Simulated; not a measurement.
# Short-range order in 50P₂O₅–33K₂O–17MgO (mol %) glass

A 50P₂O₅–33K₂O–17MgO (mol %) glass at 2.24 g/cm³. The cell comes from a melt at 4000 K, run with the pair potential of Pedone and co-workers (2006) and cooled to 300 K at 60 K/ps. After that cell and atoms were relaxed with PBE. g(r) compares the number of pairs at each distance with that of a uniform spread of atoms; distances are smeared by 0.05 Å. Other pairs aren't drawn.

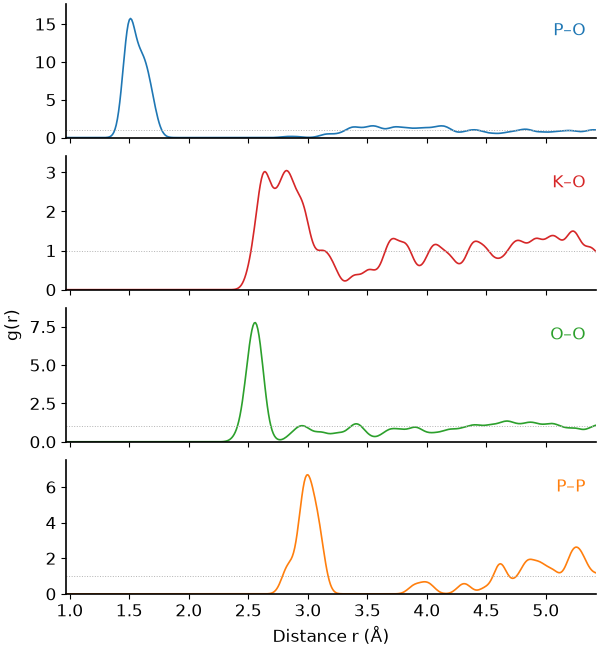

The P–O bonds average 1.57 Å, with a spread of 0.07 Å, and no P–O pair lies between 1.72 and 2.82 Å, so neighbours can be counted without a choice of cutoff: every P atom has four. The first O–O peak is at 2.55 Å, 1.62 times the bond length; in a regular tetrahedron the edge is 1.63 times the distance from the centre to a corner. g(r) of K–O peaks at 2.8 Å. Counted to 3.3 Å, a K atom has 5.7 O neighbours on average, and 0.1 Å less or more makes that 5.5 or 5.8. The curves end at 5.4 Å, half the width of the periodic box.

Values given without a source come from calculations.

Cost of the run (cell relaxation, PBE, K4MgP6O18, 87 atoms, k-mesh 1×1×1, cutoff 520 eV): 56 s of wall time on 4 threads of Arm Neoverse V1, shared host.
